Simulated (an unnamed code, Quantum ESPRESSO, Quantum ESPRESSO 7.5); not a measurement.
**Gate doping of 1T-MgBr2, 1 layer**

How rigid are the bands of 1T-MgBr2, 1 layer under field-effect doping?

Calculated with Quantum ESPRESSO 7.5; plane-wave DFT, PBE, GBRV ultrasoft pseudopotentials (geometry by the unnamed code with PAW datasets; geometry under PBE).

### 1. The starting structure

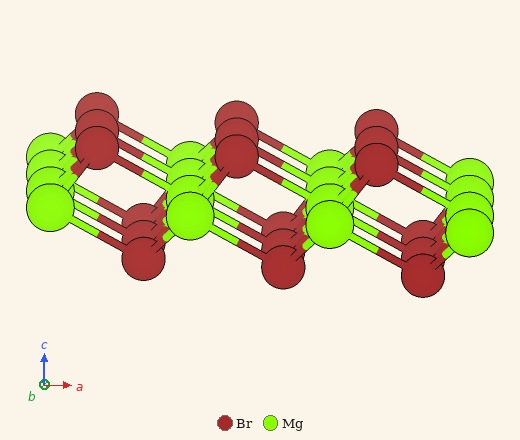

The cell as given, nearly edge on (bromine red, magnesium green). 3×3×1 cells are drawn. Some periodic images of atoms are drawn too.

The cell holds 3 atoms: 2 Br and 1 Mg. Its edges and angles: a = 3.880 Å, b = 3.880 Å, c = 24.476 Å, α = 90.0°, β = 90.0°, γ = 120.0°. It derives from MgBr2. Vacuum lies along c.

Coordinates:

```cif
data_structure
_symmetry_space_group_name_H-M 'P 1'
_symmetry_Int_Tables_number 1
_cell_length_a 3.8800
_cell_length_b 3.8800
_cell_length_c 24.4762
_cell_angle_alpha 90.000
_cell_angle_beta 90.000
_cell_angle_gamma 120.000
_cell_volume 319.11
loop_
_atom_site_label
_atom_site_type_symbol
_atom_site_fract_x
_atom_site_fract_y
_atom_site_fract_z
_atom_site_occupancy
Br1 Br 0.66667 0.33333 0.44942 1
Mg2 Mg 0.00000 0.00000 0.50000 1
Br3 Br 0.33333 0.66667 0.55058 1
```

### 2. Geometry from the unnamed code

The geometry comes first, from a plane-wave PAW code, so that the later runs on this slab share one structure.

input.yaml

```yaml
crystal:
  lattice:
    - [3.88, 0.0, 0.0]
    - [-1.94, 3.3601785667, 0.0]
    - [0.0, 0.0, 24.476212363]
  atoms:
    - { symbol: Br, position: [0.6666666667, 0.3333333333, 0.4494159405] }
    - { symbol: Mg, position: [0.0, 0.0, 0.5] }
    - { symbol: Br, position: [0.3333333333, 0.6666666667, 0.5505840595] }
kpoints:
  mp_grid: { grid: [12, 12, 1] }
hamiltonian:
  xc: pbe
scf:
  occupations: { method: fermi_dirac, width: 0.05 }
  convergence: { dr2_threshold: 1.0e-08 }
efield:
  axis: 3
  dipole_correction: true
  ramp_position: 0.97
  ramp_width: 0.04
relax:
  f_tol: 0.01
  cell: { fix: [c, alpha, beta] }
output:
  write_potential: true
  write_density: true
  volumetric_format: npy
```

Command:

```console
$ dft run input.yaml --threads 4 --pin off --max-ram 8192MiB --backend cpu --events-out ev --progress --plain --runs-dir out
```

Numbers of over 12 decimals in the logs are rounded to 6 here.

The log of the run:

```text
Warning: relax.cell: scf.convergence.dr2_threshold = 1e-8 eV is looser than the 3e-10 eV advised for a relaxation that steers and ends on the stress (1e-10 eV for each atom of the cell: 3). What an SCF threshold leaves in a stress goes as its square root, and in the free energy as the threshold itself, and one threshold admits the most on a small cell: [figures from the program's tests cut] Set scf.convergence.dr2_threshold to 3e-10 eV or tighter. The threshold is an SCF's pass mark: one that does not reach it within its budget of iterations ends unconverged, or closes short of it on a stop that the run arms, and scf.convergence.dr2_threshold's page says what that costs each kind of run
Engine: dft, aarch64-unknown-linux-gnu
Pseudopotentials: kind: paw
Pseudopotential: Br, paw, valence charge 7, recommended cutoff 420 eV (normal), Br.paw
Pseudopotential: Mg, paw, valence charge 10, recommended cutoff 420 eV (normal), Mg.paw
Functional definition: PBE
  parameter kappa = 0.804
  parameter beta = 0.066725
  exchange = pbe_x(kappa = kappa, mu = beta*pi^2/3)
  correlation = pbe_c(beta = beta)
Crystal: 3 atoms, lattice volume = 319.108 Å³
Basis set: ecut = 420 eV, 6309 PW (Γ), exchange–correlation on 54×54×360 points (8 copies of the dense FFT grid, shifted against one another)
Bands: 16, of which v1, the nominal top of the filled ones, is band 12 counted from 1 (11 counted from 0)
Symmetry: 6 space group operations
k-points: 19 of 144 (time reversal used)
Non-local potential: Br, projectors of the file, l = 0: 2, l = 1: 2, l = 2: 2
Non-local potential: Mg, projectors of the file, l = 0: 3, l = 1: 2, l = 2: 1
PAW form: soft (Blöchl's): semilocal exchange-correlation on the pseudo side does not see the compensation charge
PAW one-centre angular grid: Br, 110 points (default); XC on 64 Gauss nodes
PAW one-centre angular grid: Mg, 110 points (default); XC on 64 Gauss nodes
Initial density: superposition of atomic densities (neutral atoms: chi_scale 0, normalization atom), corrected by the library's trained network
Initial wavefunctions: pseudopotential atomic-orbital guess
Functional: x = pbe(κ = 0.804, μ = 0.219515), c = pbe(β = 0.066725)
SCF iter   1: F=—  HF=-7494.209130 eV  |F-HF|=—  |Δ(HF+E_count)|=         —  Δρ=3.00e-4  dr2=4.02e-4  ethr=1.77e-3  p=0.000 e·Å  D=9.75e-8 V/Å  ΔV_dip=-0.00 eV  dr2_dipole=1.10e-8  V_vac-E_F(+/−)=4.59/4.59 eV  ⟨swp⟩=11.2  Hψ=2517  notcnv=0
efield: sawtooth ramp at fractional position 0.9700 (set: `efield.ramp_position`, or a place that a band, a saddle search or an elastic batch's reference lends), width 0.0400; the density the first Hamiltonian is built on has a dipole p = 0.000 e·Å; the dipole correction subtracts the counter field D = 9.75e-8 V/Å, which shifts the + side's vacuum level by -0.00 eV against the − side's; the planar-averaged density in the ramp window peaks in size at 3.3e-7 e/Å³
preconditioner: auto → none  [insulator: Δε(μ)=4.982 eV  Ē_g=11.998 eV  σ=0.050 eV  W_gap=1.00  n_scr=12 (ndim 8)  ℏωp=8.3 eV  f_vac=0.741  D(μ)=0.00/eV (n_scr^D=0)  ε∞_Penn≈1.5]
SCF iter   2: F=—  HF=-7494.211363 eV  |F-HF|=—  |Δ(HF+E_count)|=   2.23e-3  Δρ=2.46e-4  dr2=5.51e-4  ethr=1.67e-6  p=0.000 e·Å  D=5.58e-5 V/Å  ΔV_dip=-0.00 eV  dr2_dipole=3.45e-8  V_vac-E_F(+/−)=4.62/4.62 eV  ⟨swp⟩=3.4  Hψ=919  notcnv=0
SCF iter   3: F=—  HF=-7494.211323 eV  |F-HF|=—  |Δ(HF+E_count)|=   3.99e-5  Δρ=1.21e-4  dr2=5.61e-5  ethr=1.67e-6  p=-0.000 e·Å  D=-4.20e-7 V/Å  ΔV_dip=0.00 eV  dr2_dipole=2.56e-10  V_vac-E_F(+/−)=4.61/4.61 eV  ⟨swp⟩=2.0  Hψ=443  notcnv=0
SCF iter   4: F=—  HF=-7494.211464 eV  |F-HF|=—  |Δ(HF+E_count)|=   1.42e-4  Δρ=2.70e-5  dr2=2.55e-6  ethr=2.34e-7  p=0.000 e·Å  D=5.45e-5 V/Å  ΔV_dip=-0.00 eV  dr2_dipole=4.15e-8  V_vac-E_F(+/−)=4.60/4.60 eV  ⟨swp⟩=2.6  Hψ=541  notcnv=0
SCF iter   5: F=—  HF=-7494.211412 eV  |F-HF|=—  |Δ(HF+E_count)|=   5.26e-5  Δρ=1.01e-5  dr2=1.14e-6  ethr=1.06e-8  p=-0.000 e·Å  D=-8.01e-5 V/Å  ΔV_dip=0.00 eV  dr2_dipole=8.92e-8  V_vac-E_F(+/−)=4.60/4.60 eV  ⟨swp⟩=2.0  Hψ=456  notcnv=0
SCF iter   6: F=—  HF=-7494.211413 eV  |F-HF|=—  |Δ(HF+E_count)|=   7.58e-7  Δρ=7.20e-6  dr2=7.28e-7  ethr=4.74e-9  p=0.000 e·Å  D=7.25e-5 V/Å  ΔV_dip=-0.00 eV  dr2_dipole=7.14e-8  V_vac-E_F(+/−)=4.60/4.60 eV  ⟨swp⟩=2.1  Hψ=402  notcnv=0
SCF iter   7: F=—  HF=-7494.211413 eV  |F-HF|=—  |Δ(HF+E_count)|=   5.00e-8  Δρ=3.48e-6  dr2=1.17e-7  ethr=3.03e-9  p=-0.000 e·Å  D=-3.08e-7 V/Å  ΔV_dip=0.00 eV  dr2_dipole=5.10e-12  V_vac-E_F(+/−)=4.60/4.60 eV  ⟨swp⟩=2.0  Hψ=371  notcnv=0
SCF iter   8: F=-7494.211413 eV  HF=-7494.211413 eV  |F-HF|=8.08e-10  |Δ(HF+E_count)|=   1.50e-8  Δρ=3.39e-7  dr2=3.04e-10  ethr=4.17e-11  p=0.000 e·Å  D=4.47e-7 V/Å  ΔV_dip=-0.00 eV  dr2_dipole=1.06e-12  V_vac-E_F(+/−)=4.60/4.60 eV  ⟨swp⟩=8.9  Hψ=2228  notcnv=0
SCF 1 converged in 8 iterations: F = -7494.211413 eV  dr2 = 3.04e-10
  greatest PAW one-centre occupation: 1.000 electrons in one spin orbital (limit 2), on the Mg atom at site 1 (counted from 0), in its partial waves of l = 0
relax step   1: F+E_penalty+E_count = -7494.21141256 eV  Δ(F+E_penalty+E_count) = +0.000e0 eV  max|allowed force component| = 1.876e0 eV/Å  Δτ_max = 0.0000 Å  P = +1.895 GPa  Ω = 319.108 Å³  fix = [c, alpha, beta]  reactions: c +2.333 GPa  (8 SCF iters, accepted)
Crystal: 3 atoms, lattice volume = 321.164 Å³
Basis set: ecut = 420 eV, 6357 PW (Γ), exchange–correlation on 54×54×360 points (8 copies of the dense FFT grid, shifted against one another)
Initial density: handed on by an earlier stage of this run
Initial wavefunctions: those handed on with the density
iter 1 solved again at ethr=2.93e-4 eV; its pass at ethr=3.10e-3 eV (dr2=7.04e-2 eV) is discarded
SCF iter   1: F=—  HF=-7494.673588 eV  |F-HF|=—  |Δ(HF+E_count)|=         —  Δρ=3.01e-3  dr2=6.06e-2  ethr=2.93e-4  p=0.000 e·Å  D=4.56e-7 V/Å  ΔV_dip=-0.00 eV  dr2_dipole=6.52e-15  V_vac-E_F(+/−)=4.83/4.83 eV  ⟨swp⟩=1.5  Hψ=2425  notcnv=0
efield: sawtooth ramp at fractional position 0.9700 (set: `efield.ramp_position`, or a place that a band, a saddle search or an elastic batch's reference lends), width 0.0400; the density the first Hamiltonian is built on has a dipole p = 0.000 e·Å; the dipole correction subtracts the counter field D = 4.56e-7 V/Å, which shifts the + side's vacuum level by -0.00 eV against the − side's; the planar-averaged density in the ramp window peaks in size at 4.4e-7 e/Å³
[...]
SCF iter   5: F=—  HF=-7494.685709 eV  |F-HF|=—  |Δ(HF+E_count)|=   5.68e-5  Δρ=7.39e-6  dr2=1.67e-7  ethr=3.94e-8  p=0.000 e·Å  D=4.47e-6 V/Å  ΔV_dip=-0.00 eV  dr2_dipole=3.23e-10  V_vac-E_F(+/−)=4.97/4.97 eV  ⟨swp⟩=2.1  Hψ=456  notcnv=0
SCF iter   6: F=-7494.685709 eV  HF=-7494.685709 eV  |F-HF|=5.01e-9  |Δ(HF+E_count)|=   4.83e-8  Δρ=9.57e-7  dr2=6.56e-9  ethr=4.17e-11  p=-0.000 e·Å  D=-8.54e-6 V/Å  ΔV_dip=0.00 eV  dr2_dipole=1.07e-9  V_vac-E_F(+/−)=4.97/4.97 eV  ⟨swp⟩=9.0  Hψ=2352  notcnv=0
SCF 3 converged in 6 iterations: F = -7494.685709 eV  dr2 = 6.56e-9
relax step   3: F+E_penalty+E_count = -7494.68570872 eV  Δ(F+E_penalty+E_count) = -2.859e-2 eV  max|allowed force component| = 6.826e-2 eV/Å  Δτ_max = 0.0622 Å  P = +0.064 GPa  Ω = 319.574 Å³  energy of the carried Pulay correction = -7.924e-6 eV  fix = [c, alpha, beta]  reactions: c +0.102 GPa  (6 SCF iters, accepted)
[...]
relax step   4: F+E_penalty+E_count = -7494.68652110 eV  Δ(F+E_penalty+E_count) = -8.124e-4 eV  max|allowed force component| = 3.212e-3 eV/Å  Δτ_max = 0.0120 Å  P = +0.006 GPa  Ω = 319.300 Å³  energy of the carried Pulay correction = -3.257e-6 eV  fix = [c, alpha, beta]  reactions: c +0.005 GPa  (6 SCF iters, accepted)
Initial wavefunctions: pseudopotential atomic-orbital guess (no wavefunctions were taken with the density)
iter 1 solved again at ethr=5.73e-6 eV; its pass at ethr=3.10e-3 eV (dr2=1.37e-3 eV) is discarded
SCF iter   1: F=—  HF=-7494.686559 eV  |F-HF|=—  |Δ(HF+E_count)|=         —  Δρ=3.70e-6  dr2=9.86e-9  ethr=5.73e-6  p=0.000 e·Å  D=6.28e-6 V/Å  ΔV_dip=-0.00 eV  dr2_dipole=2.50e-10  V_vac-E_F(+/−)=4.98/4.98 eV  ⟨swp⟩=3.6  Hψ=3315  notcnv=0
efield: sawtooth ramp at fractional position 0.9700 (set: `efield.ramp_position`, or a place that a band, a saddle search or an elastic batch's reference lends), width 0.0400; the density the first Hamiltonian is built on has a dipole p = 0.000 e·Å; the dipole correction subtracts the counter field D = 6.28e-6 V/Å, which shifts the + side's vacuum level by -0.00 eV against the − side's; the planar-averaged density in the ramp window peaks in size at 4.2e-7 e/Å³
eigensolver tolerance schedule: the retry pair's looser diagonalisation over-reported the residual by 139342.93 of it (diagonalisation noise at an unbounded share of the residual, at the tolerance the schedule requests for it); recorded, not acted on — ethr = c·dr2/N_el stays at c = 1.0e-1
preconditioner: auto → none  [insulator: Δε(μ)=4.770 eV  Ē_g=11.505 eV  σ=0.050 eV  W_gap=1.00  n_scr=12 (ndim 8)  ℏωp=8.3 eV  f_vac=0.722  D(μ)=0.00/eV (n_scr^D=0)  ε∞_Penn≈1.5]
SCF iter   2: F=—  HF=-7494.686514 eV  |F-HF|=—  |Δ(HF+E_count)|=   4.49e-5  Δρ=2.21e-6  dr2=1.35e-8  ethr=4.11e-11  p=-0.000 e·Å  D=-2.14e-6 V/Å  ΔV_dip=0.00 eV  dr2_dipole=2.78e-10  V_vac-E_F(+/−)=4.98/4.98 eV  ⟨swp⟩=18.1  Hψ=3251  notcnv=0
iter 3 met the thresholds in force, and the SCF goes on: an eigenvalue changes by 27.31 meV, over its tolerance of 3.16 meV (output.eigenvalues, Limitations)
SCF iter   3: F=-7494.686524 eV  HF=-7494.686517 eV  |F-HF|=6.57e-6  |Δ(HF+E_count)|=   3.21e-6  Δρ=1.48e-6  dr2=1.69e-9  ethr=4.11e-11  p=0.000 e·Å  D=2.19e-6 V/Å  ΔV_dip=-0.00 eV  dr2_dipole=6.51e-15  V_vac-E_F(+/−)=4.98/4.98 eV  ⟨swp⟩=8.1  Hψ=2117  notcnv=0
iter 4 met the thresholds in force, and the SCF goes on: an eigenvalue changes by 13.32 meV, over its tolerance of 3.16 meV (output.eigenvalues, Limitations)
SCF iter   4: F=-7494.686524 eV  HF=-7494.686523 eV  |F-HF|=1.28e-6  |Δ(HF+E_count)|=   5.30e-6  Δρ=5.00e-7  dr2=9.39e-10  ethr=7.05e-12  p=-0.000 e·Å  D=-1.11e-6 V/Å  ΔV_dip=0.00 eV  dr2_dipole=1.64e-10  V_vac-E_F(+/−)=4.98/4.98 eV  ⟨swp⟩=9.5  Hψ=2183  notcnv=0
Mixer restart at iter 4: flushing history
SCF iter   5: F=-7494.686524 eV  HF=-7494.686524 eV  |F-HF|=8.66e-9  |Δ(HF+E_count)|=   1.28e-6  Δρ=6.02e-7  dr2=7.66e-9  ethr=3.91e-12  p=0.000 e·Å  D=1.25e-5 V/Å  ΔV_dip=-0.00 eV  dr2_dipole=1.61e-9  V_vac-E_F(+/−)=4.98/4.98 eV  ⟨swp⟩=8.7  Hψ=2224  notcnv=0
SCF 5 converged in 5 iterations: F = -7494.686524 eV  dr2 = 7.66e-9
relax step   5: F+E_penalty+E_count = -7494.68652381 eV  Δ(F+E_penalty+E_count) = -2.705e-6 eV  max|allowed force component| = 3.238e-3 eV/Å  Δτ_max = 0.0000 Å  P = +0.006 GPa  Ω = 319.300 Å³  fix = [c, alpha, beta]  reactions: c +0.005 GPa  stress off target by 6.40e-3 GPa on what of the cell is left free  SCF on the basis re-selected at this cell (its energy is not comparable with the rows above)  (5 SCF iters)
basis re-selected at this cell: Δ(F+E_penalty+E_count) = -2.705e-6 eV, ΔP = -0.000 GPa vs the last step (what re-selecting the basis moved, of the pressure what is left beyond the Pulay correction that the steps carried, after the strain that the cell walked since its last selection, with what the two solves' SCF thresholds leave and, on support functions, any second-order correction that the steps lacked; it is no m [...]
SCF converged after 5 iterations
an eigenvalue changed by more than its tolerance at an iteration that met the thresholds in force, so the SCF went on 2 times, its first undamped step at iteration 4: the last check found none over its tolerance
Free energy (F): -7494.686524 eV
Harris-Foulkes:  -7494.686524 eV  (|F-HF|=8.66e-9)
Internal energy: -7494.686524 eV  (E = F + TS)
E sigma→0 (E₀):  -7494.686524 eV
Fermi energy:    -2.496369 eV
Dipole field:    D = -0.000030 V/Å  (p = -0.000053 e·Å, saw-weighted, corrected)
Work function:   Φ+ = 4.9779 eV   Φ− = 4.9772 eV
Levels:          The Fermi level and band energies are counted from a zero that moves with the ramp; work functions are not
--- Per-component energies (eV) ---
  E_band       = -580.330570
  E_kinetic    = 343.272290
  E_local      = -13085.472818  (includes V_loc(G=0)·N_el)
  E_nonlocal   = 235.972946
  E_hartree    = 6111.721353
  E_xc         = -558.437458
  E_vxc        = -245.100939  (∫ρ·V_xc dr)
  E_paw        = -4786.288943  (= ΣΔE_a)
  E_vpaw       = -52.443139  (= ΣTr[D̂ρ^β])
  E_aug_tail   = -0.000006  (compensation charges beyond the density's cutoff)
  E_efield     = 0.000000  (sawtooth field / dipole correction)
  E_vefield    = 0.000177  (∫n·V_field dr)
  E_ewald      = 4244.546113
  E_smearing   = -0.000000  (= −TS)
  E_closure    = -0.000000  (closes the sum)
  Σ components = -7494.686524   (vs F -7494.686524, Δ=0.00e0)
--- Forces (eV/Å), atoms counted from 1 ---
  atom   1  Br     0.00000000    -0.00000000    -0.00307022
  atom   2  Mg    -0.00000000     0.00000000    -0.00016081
  atom   3  Br    -0.00000000     0.00000000     0.00324180
  max |Σ_I F_I| component: 1.08e-5 eV/Å
--- Stress (GPa, compression-positive) ---
        0.006400       0.000000      -0.000000
        0.000000       0.006400       0.000000
       -0.000000       0.000000       0.004775
  P = ⅓ Tr σ = 0.0059 GPa (0.059 kbar)
--- Band table (eV; the first three rows and the last of 19) ---
  k-point 0: bands = [... 8 lower, -5.2509, -5.2509, -4.9359, -4.9359, -0.1660, 1.0858, 2.1752, 2.2818]
  k-point 1: bands = [... 8 lower, -5.3172, -5.2355, -5.1314, -4.9531, 0.0984, 1.3526, 2.2500, 2.3474]
  k-point 2: bands = [... 8 lower, -5.5965, -5.4769, -5.2092, -5.0140, 0.6728, 1.8372, 2.4197, 2.5465]
  k-point 18: bands = [... 8 lower, -7.1536, -6.5413, -5.4880, -5.4880, 1.4203, 3.2508, 3.2508, 4.5275]
--- Relaxed structure (4 steps of the walk, 4 accepted, 1 SCFs on fresh bases) ---
  F+E_penalty+E_count = -7494.68652381 eV   max|allowed force component| = 3.238e-3 eV/Å   (the final SCF, on the basis selected at the relaxed cell)
  cell:  # Å, volume = 319.2996 Å³
    - [3.881162, 0, 0]
    - [-1.940581, 3.361185, 0]
    - [0, 0, 24.476212363]
  atoms:
    - { symbol: Br, position: [0.666667, 0.333333, 0.438425] }
    - { symbol: Mg, position: [0, 0, 0.500000] }
    - { symbol: Br, position: [0.333333, 0.666667, 0.561575] }
```

The job ended after 10 s (4 threads of Arm Neoverse V2, shared host; peak memory 0.54 GiB).

Step by step:

```csv
step,energy less that of the first step (eV),largest force component (eV/Å),pressure (GPa),volume (Å³)
1,0.0000,1.8764,1.90,319.11
2,-0.4457,0.4200,0.38,321.16
3,-0.4743,0.0683,0.06,319.57
4,-0.4751,0.0032,0.01,319.30
5*,-0.4751,0.0032,0.01,319.30
```

Relaxation steps marked * repeat the geometry before them on a plane-wave basis chosen anew for their cell, so energy and pressure can jump there.

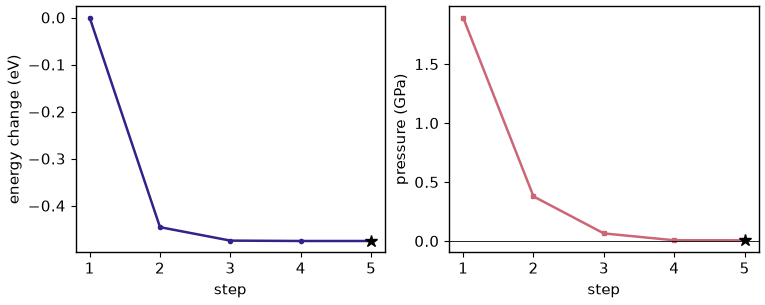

Energy and pressure along the relaxation. Stars mark steps on a basis chosen anew.

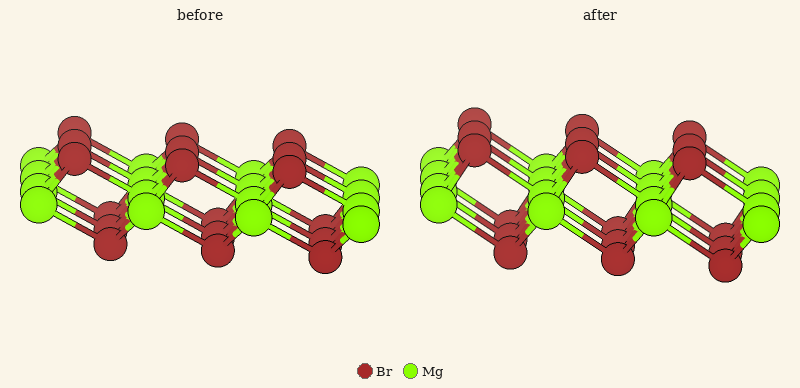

Before and after, at one scale.

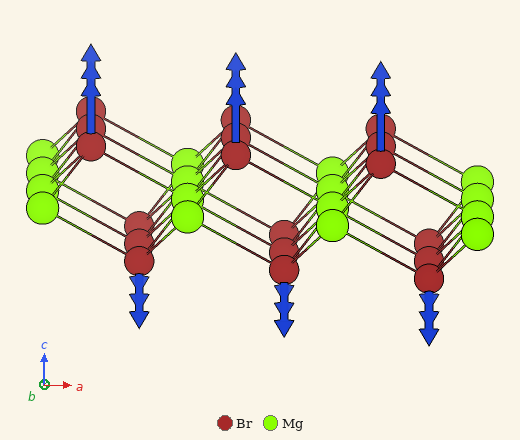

Displacements in the relaxation, exaggerated, measured against the changing cell; the longest in the cell stands for 0.27 Å. 3×3×1 cells are drawn. Some periodic images of atoms are drawn too.

| cell as run | before | after | change |
| --- | --- | --- | --- |
| a (Å) | 3.880 | 3.881 | +0.0 % |
| b (Å) | 3.880 | 3.881 | +0.0 % |

The atoms that moved most (Å, along periodic axes as changes of fractional coordinates times the final cell, across vacuum about the mean position):

```
atom     dx     dy      dz  length
 Br1  0.000  0.000  -0.269   0.269
 Br3  0.000  0.000   0.269   0.269
```

The relaxed structure:

```xyz
3
Lattice="3.8812 0.0000 0.0000 -1.9406 3.3612 0.0000 0.0000 0.0000 24.4762" Properties=species:S:1:pos:R:3
Br    1.9406    1.1204   10.7310
Mg    0.0000    0.0000   12.2381
Br    0.0000    2.2408   13.7452
```

Numbers from this step:

| Property | Result |
| --- | --- |
| free energy | -7494.6865 eV |
| Fermi energy | -2.496 eV |
| gap by band count | 4.770 eV |
| symmetry operations | 6 |
| dipole along the normal | -5.32e-5 e·Å |
| vacuum level at the upper face over a Fermi level inside the gap | 4.978 eV |
| vacuum level at the lower face over a Fermi level inside the gap | 4.977 eV |

[end of part 1 of 7]

[Logs are printed without paths, hosts, clocks, repeated set-up lines and the standing remarks that a program may print on its own settings, such as how far it seeks lower states.]

[Hosts, paths, dates, database ids (printed as entryN), source tags and the programs' standing remarks are cut or masked in the printed files.]

[Maps of the electrostatic potential energy from the unnamed code leave out the sawtooth potential of an applied field or a dipole correction, so their vacuum need not be flat; planar profiles and work functions include it.]
